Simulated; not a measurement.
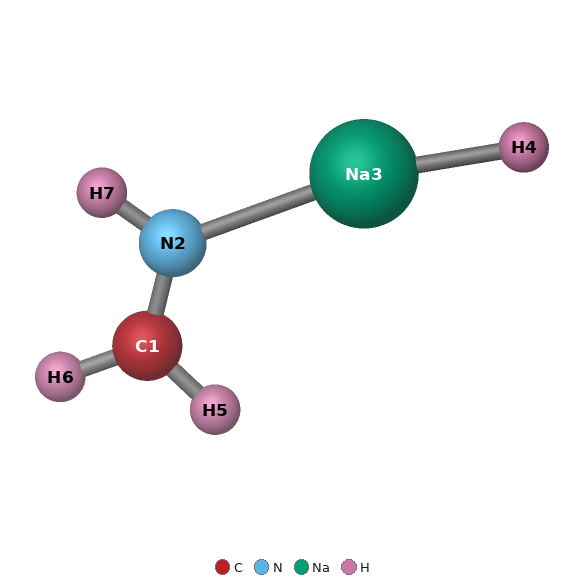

Atoms carry their numbers in the input. The computed structure is the end point of a PBE-D4/def2-SVP optimisation. No frequency run is at hand to confirm it as a minimum.

List the bonds and their lengths.

```csv
bond,length (Å)
C1–N2,1.280
C1–H5,1.110
C1–H6,1.113
N2–Na3,2.446
N2–H7,1.036
Na3–H4,1.935
```

Cost: the run behind this (7 atoms in its input) needed 19 s (wall time) on 2 threads of Arm Neoverse V2. The host was shared with other jobs. The program was a development build.
